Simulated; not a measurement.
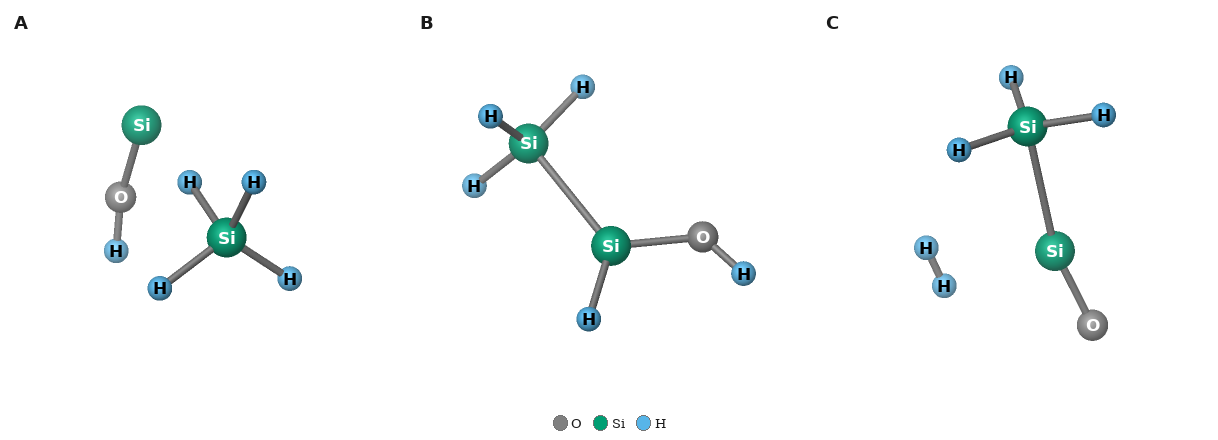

3 stationary structures of one formula. State: charge +1, singlet. Geometries: PBE0-D4/def2-TZVP. Electronic energies: B3LYP-D4/def2-TZVPP, without zero-point energy. No frequency run is at hand to confirm each as a minimum. Each is one conformer, not always the lowest.

> Which is lowest in energy, and by how much?

B is lowest (Cs); A lies 38.0 kJ/mol above it (Cs), C lies 223.3 kJ/mol above it (Cs).

Run times: 3 timed runs behind this (B3LYP-D4/def2-TZVPP; inputs of 8 atoms) took 2.7 to 3.3 s of wall time each, on 2 threads of Arm Neoverse V1. The hosts were shared, so the times are rough. The program was a development build.
